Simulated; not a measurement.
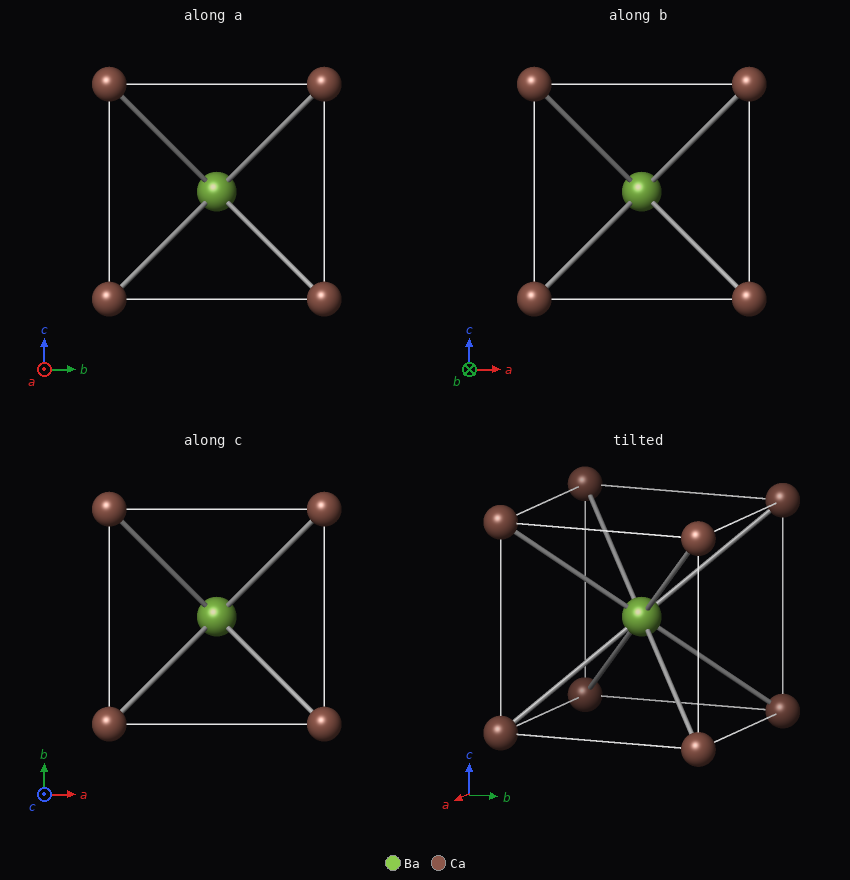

Crystal structure, ball-and-stick style, seen along the a axis, along the b axis, along the c axis and slightly off an axis. The frame is the conventional unit cell; atoms at its boundary are shown with their periodic copies.

Lattice parameters: a = 4.632 Å, b = 4.632 Å, c = 4.632 Å, α = 90.00°, β = 90.00°, γ = 90.00°. Put a along x and b in the xy plane.

Q: From the views, write a POSCAR file.

A:
```
Ba Ca
1.0
     4.632    0.000    0.000
     0.000    4.632    0.000
     0.000    0.000    4.632
Ba Ca
1 1
Direct
  0.5000 0.5000 0.5000
  0.0000 0.0000 0.0000
```

Origin of the cell: a structure type filled with these elements by a generator (whether the compound takes this form wasn't checked). Earlier steps of the study may have refined or changed the cell and positions. An electronic-structure calculation with the program was run on it.

Timing: the run behind this (2 atoms in its input, 2 SCF iterations) took 98 s (wall time) on one thread (processor not recorded). The program was a development build.
